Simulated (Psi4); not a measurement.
# CH4ClSi (SMILES [SiH2]CCl): UTPSSh/6-311+G(d,p)

Aim: the vertical doublet–quartet gap of CH4ClSi at UTPSSh/6-311+G**, from 2 runs. 

The results are computed with Psi4 1.11.

## Step 1: The molecule

CH4ClSi: 7 atoms, total charge 0, spin state doublet. SMILES: `[SiH2]CCl`. The shape is that of a GFN2-xTB optimisation. This is one conformer, not always the lowest.

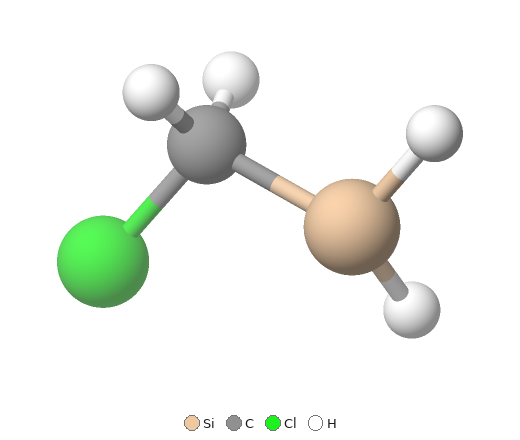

Viewed from a chosen angle; silicon light orange, carbon grey, chlorine green, hydrogen white.

## Step 2: A single-point energy at UTPSSh/6-311+G(d,p)

File run.py:

```python
import numpy as np
from ase.calculators.psi4 import Psi4
from ase import Atoms

a = Atoms(['Si', 'C', 'Cl', 'H', 'H', 'H', 'H'], positions=[
    [-0.545550, 0.186730, -1.006000],
    [0.561640, -0.080140, 0.523650],
    [0.748560, -1.837440, 0.815800],
    [-1.797100, -0.541410, -0.881770],
    [-0.656700, 1.611140, -1.294190],
    [1.563960, 0.327040, 0.409970],
    [0.125200, 0.334090, 1.432550],
])
calc = Psi4(atoms=a, method='tpssh', basis='6-311+G**', memory='1600MB', num_threads=1, charge=0, multiplicity=2, label='ch4clsi', reference='uks')
calc.psi4.set_options({'puream': True, 'e_convergence': 1e-09, 'd_convergence': 1e-08, 'scf_type': 'pk', 'dft_radial_points': 99, 'dft_spherical_points': 590, 'maxiter': 200})
a.calc = calc

print(f'energy: {a.get_potential_energy():.6f} eV')
```

The run is started by

```bash
$ python run.py
```

ch4clsi.dat:

```text
[...]
  Running in c1 symmetry.
[...]
  Nuclear repulsion =  132.998830648803732
[...]
  Multiplicity = 2
[...]
  Nalpha       = 21
  Nbeta        = 20
[...]
    Number of basis functions: 106
[...]
   @UKS iter   1:  -789.97351254132809   -1.43507e-01   6.80958e-03 ADIIS/DIIS
[...]
   @UKS iter  12:  -790.21420544582156   -7.95808e-13   4.41131e-09 DIIS
[...]
   @S^2 Observed:                7.523496008E-01
[...]
    Orbital Energies [Eh]
    ---------------------
    Alpha Occupied:
       1A   -101.389743     2A    -65.987556     3A    -10.171039
       4A     -9.378749     5A     -7.129777     6A     -7.118777
       7A     -7.118668     8A     -5.228775     9A     -3.580470
      10A     -3.575090    11A     -3.574151    12A     -0.836235
      13A     -0.662794    14A     -0.522177    15A     -0.447758
      16A     -0.418080    17A     -0.370380    18A     -0.359342
      19A     -0.288879    20A     -0.276371    21A     -0.212560
    Alpha Virtual:
      22A     -0.021430    23A      0.000287    24A      0.008861
      25A      0.030339    26A      0.033660    27A      0.038517
[...]
  @UKS Final Energy:  -790.21420544582156
   => Energetics <=
    Nuclear Repulsion Energy =            132.9988306488037324
    One-Electron Energy =               -1354.8773854779678913
    Two-Electron Energy =                 482.3400093885663864
    DFT Exchange-Correlation Energy =     -50.6756600052238255
    Empirical Dispersion Energy =           0.0000000000000000
    VV10 Nonlocal Energy =                  0.0000000000000000
    Total Energy =                       -790.2142054458215625
[...]
 Multipole Moments:
 ------------------------------------------------------------------------------------
     Multipole            Electronic (a.u.)      Nuclear  (a.u.)        Total (a.u.)
 ------------------------------------------------------------------------------------
 L = 1.  Multiply by 2.5417464519 to convert [e a0] to [Debye]
 Dipole X            :          1.9469227           -2.0245422           -0.0776194
 Dipole Y            :         -4.6701605            5.4152602            0.7450997
 Dipole Z            :          1.2801321           -1.3102799           -0.0301478
 Magnitude           :                                                    0.7497381
[...]
```

On the terminal:

```text
energy: -21502.823786 eV
```

Run time: 96 s. Hardware: 1 thread of Intel Xeon Platinum 8375C at 2.90GHz (Ice Lake), shared host; peak memory 0.67 GiB.

## Step 3: The quartet

File job.dat:

```
memory 1600 mb

molecule m {
  0 4
  Si    -0.545550     0.186730    -1.006000
  C      0.561640    -0.080140     0.523650
  Cl     0.748560    -1.837440     0.815800
  H     -1.797100    -0.541410    -0.881770
  H     -0.656700     1.611140    -1.294190
  H      1.563960     0.327040     0.409970
  H      0.125200     0.334090     1.432550
  units angstrom
  symmetry c1
}

set {
  basis 6-311+G**
  reference uks
  puream true
  e_convergence 1e-09
  d_convergence 1e-08
  scf_type pk
  dft_radial_points 99
  dft_spherical_points 590
  maxiter 200
}

result, w = energy("tpssh", return_wfn=True)
oeprop(w, "DIPOLE", "MAYER_INDICES", "LOWDIN_CHARGES", title="TPSSH")
print_variables()
```

The run is started by

```bash
$ psi4 job.dat job.out -n 1
```

job.out:

```text
[...]
  Running in c1 symmetry.
[...]
  Nuclear repulsion =  132.998830648803732
[...]
  Multiplicity = 4
[...]
  Nalpha       = 22
  Nbeta        = 19
[...]
    Number of basis functions: 106
[...]
   @UKS iter   1:  -789.62657799709837    2.03428e-01   8.12961e-03 DIIS/ADIIS
[...]
   @UKS iter  17:  -789.99590504125729   -2.38742e-12   5.42329e-09 DIIS
[...]
   @S^2 Observed:                3.755235438E+00
[...]
    Orbital Energies [Eh]
    ---------------------
    Alpha Occupied:
       1A   -101.447239     2A    -66.006898     3A    -10.152232
       4A     -9.433398     5A     -7.186873     6A     -7.178821
       7A     -7.170295     8A     -5.246317     9A     -3.597576
      10A     -3.594814    11A     -3.590748    12A     -0.882428
      13A     -0.692320    14A     -0.537370    15A     -0.458006
      16A     -0.451730    17A     -0.409810    18A     -0.370272
      19A     -0.337746    20A     -0.327805    21A     -0.222438
      22A     -0.074681
    Alpha Virtual:
      23A     -0.018399    24A      0.002782    25A      0.024085
[...]
  @UKS Final Energy:  -789.99590504125729
   => Energetics <=
    Nuclear Repulsion Energy =            132.9988306488037324
    One-Electron Energy =               -1353.7098351228555657
    Two-Electron Energy =                 481.3549892788709030
    DFT Exchange-Correlation Energy =     -50.6398898460763576
    Empirical Dispersion Energy =           0.0000000000000000
    VV10 Nonlocal Energy =                  0.0000000000000000
    Total Energy =                       -789.9959050412572878
[...]
 Multipole Moments:
 ------------------------------------------------------------------------------------
     Multipole            Electronic (a.u.)      Nuclear  (a.u.)        Total (a.u.)
 ------------------------------------------------------------------------------------
 L = 1.  Multiply by 2.5417464519 to convert [e a0] to [Debye]
 Dipole X            :          1.9072585           -2.0245422           -0.1172836
 Dipole Y            :         -5.1567293            5.4152602            0.2585309
 Dipole Z            :          1.3061825           -1.3102799           -0.0040974
 Magnitude           :                                                    0.2839198
[...]
```

Wall time 2.4 min (1 thread of Intel Xeon Platinum 8375C at 2.90GHz (Ice Lake), shared host); peak memory 0.65 GiB.

## Step 4: What came out

At UTPSSh/6-311+G**:

| quantity | value |
| --- | --- |
| doublet: total energy | -790.21421 Eh |
| doublet: dipole moment | 1.91 D |
| doublet: HOMO energy (highest over α and β) | -5.78 eV |
| doublet: LUMO energy (lowest over α and β) | -3.05 eV |
| doublet: ⟨S²⟩ | 0.752 |
| quartet: total energy | -789.99591 Eh |
| quartet: dipole moment | 0.72 D |
| quartet: HOMO energy (highest over α and β) | -2.03 eV |
| quartet: ⟨S²⟩ | 3.755 |
| vertical energy of the quartet above the doublet | 5.940 eV |

At this shape the quartet lies 5.94 eV (573 kJ/mol) above the doublet.
